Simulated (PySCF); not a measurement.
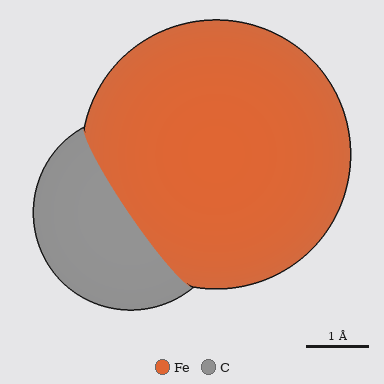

A diatomic species, drawn at its B97-3/def2-TZVPP (UKS) bond length. State: neutral, triplet. Singly occupied orbitals: δ↑ σ↑. Program: PySCF 2.14.0; Fe def2-TZVPP, C def2-TZVPP; non-relativistic.

Give the equilibrium distance, the harmonic wavenumber and the dissociation energy to ground-configuration atoms with B3LYP/def2-TZVPP (UKS); B97-3/def2-TZVPP (UKS); CAM-B3LYP/def2-TZVPP (UKS); LDA/def2-TZVPP (UKS); PBE/def2-TZVPP (UKS); PBE0/def2-TZVPP (UKS); r2SCAN/def2-TZVPP (UKS); revPBE/def2-TZVPP (UKS).

The species is CFe.

| level | r_e (Å) | ω_e (cm⁻¹) | D_e (eV) |
| --- | --- | --- | --- |
| B3LYP/def2-TZVPP (UKS) | 1.605 | 605 | 3.59 |
| B97-3/def2-TZVPP (UKS) | 1.692 | 477 | 3.11 |
| CAM-B3LYP/def2-TZVPP (UKS) | 1.630 | 508 | 3.25 |
| LDA/def2-TZVPP (UKS) | 1.525 | 1066 | 6.65 |
| PBE/def2-TZVPP (UKS) | 1.554 | 971 | 5.57 |
| PBE0/def2-TZVPP (UKS) | 1.673 | 526 | 3.56 |
| r2SCAN/def2-TZVPP (UKS) | 1.582 | 724 | 4.28 |
| revPBE/def2-TZVPP (UKS) | 1.564 | 934 | 5.25 |

The determinant isn't a pure spin state (⟨S²⟩ up to 3.23).
